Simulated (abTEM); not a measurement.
# High-resolution microscope picture of HgSe along [110]

HgSe (space group F4̄3m, No. 216); a = 6.284 Å. Simulated picture (abTEM, multislice) for a parallel beam of 300 keV electrons through 18 Å of crystal, with a spherical aberration of 10 µm and a 35 mrad aperture. Underfocus counts as positive. On the right, the intensity at the marked columns in five pictures at separate settings of the focus.

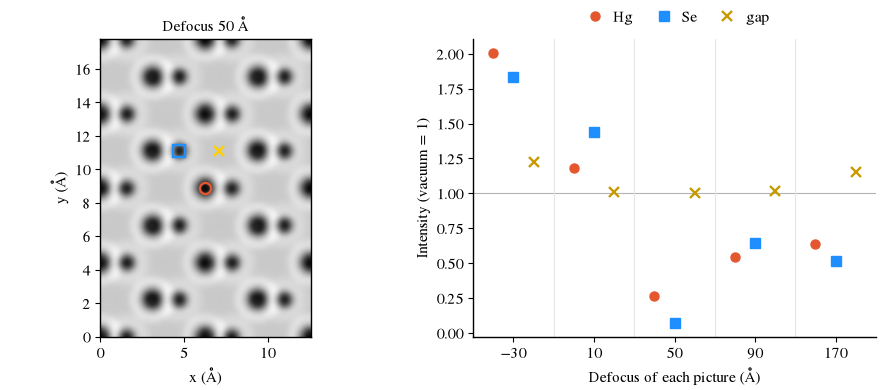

The Se column is dark at a defocus of 50 Å (0.07 of the vacuum level) and bright at −30 Å (1.83). So a spot's brightness alone doesn't tell whether an atom sits there. In the picture shown, the darkest of these places is the Se column (0.07) and the brightest the gap (1.00).

Measured cost: 3.5 s on 1 thread of Intel Xeon 6975P-C (Granite Rapids), shared host (abTEM, HRTEM image, HgSe).
